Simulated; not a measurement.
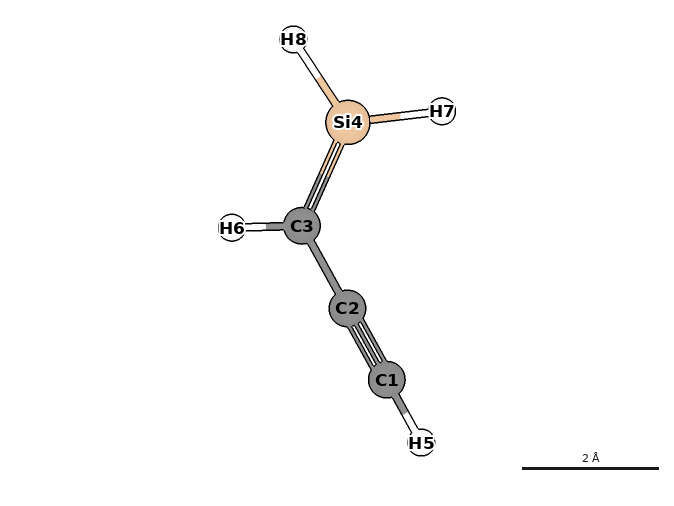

Orthographic view with a scale bar. The computed structure is the end point of a PBE0-D4/def2-TZVP optimisation. No frequency run is at hand to confirm it as a minimum.

Give an XYZ file in the frame of the picture: x to the right, y up, z towards the viewer, origin at the mean of the atomic positions.

```xyz
8
C3H4Si
C    0.60  -2.19   0.05
C    0.01  -1.13   0.12
C   -0.66   0.10   0.20
Si   0.02   1.63  -0.18
H    1.11  -3.12  -0.02
H   -1.70   0.07   0.52
H    1.41   1.79  -0.63
H   -0.79   2.85  -0.06
```

Cost: the PBE0-D4/def2-TZVP relaxation behind this (8 atoms in its input) needed 20 s of wall time on 2 threads of Arm Neoverse V2. The host was shared, and the program was a development build.
